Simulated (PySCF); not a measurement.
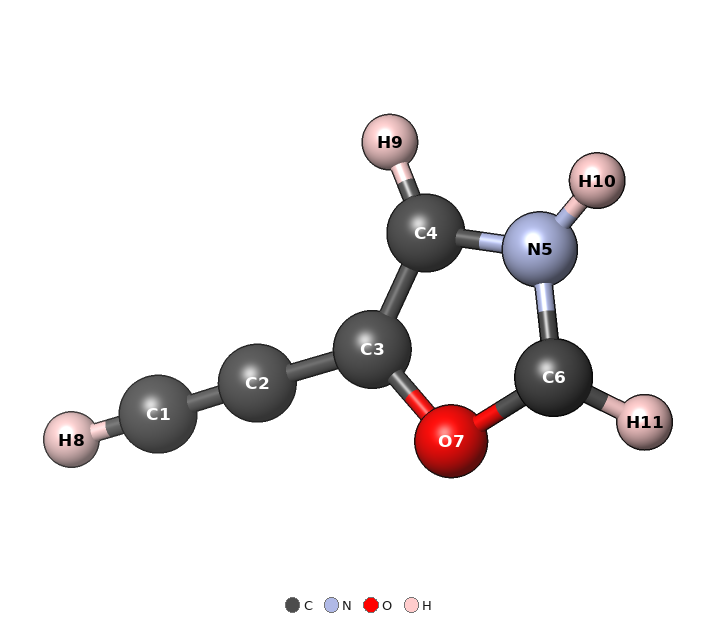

The species is neutral and a spin doublet. The computed structure is the end point of a GFN2-xTB optimisation. No frequency run is at hand to confirm it as a minimum. Computed with UKS B3LYP, pcH-1 on C H N O, non-relativistic (PySCF 2.14.0). Fermi-contact and spin-dipolar terms alone, no spin-orbit part.

**Which nucleus has the largest dipolar (anisotropic) hyperfine coupling?**

13C at C6: principal values −57.9, −56.2, 114.1 MHz.

List the isotropic and dipolar parts for the nuclei with the largest dipolar parts, one of each equivalent set.

| atom | isotope | a_iso (MHz) | dipolar part (MHz) |
| --- | --- | --- | --- |
| C6 | 13C | 242.6 | −57.9, −56.2, 114.1 |
| O7 | 17O | −39.3 | −76.0, 37.0, 39.0 |
| H11 | 1H | 83.5 | −23.7, −4.2, 27.8 |
| C3 | 13C | 11.0 | −11.4, −7.8, 19.2 |
| N5 | 14N | 6.0 | −8.9, −8.3, 17.2 |
| H10 | 1H | −9.8 | −11.0, −5.3, 16.3 |
| C4 | 13C | −15.2 | −15.2, 6.6, 8.6 |
| C1 | 13C | 7.0 | −6.6, −5.7, 12.3 |

Time and hardware: the PySCF run behind this (11 atoms in its input) needed 28 s of wall time on one thread of Arm Neoverse V2, with a peak memory of 0.82 GiB. The host was shared, so the time is rough.
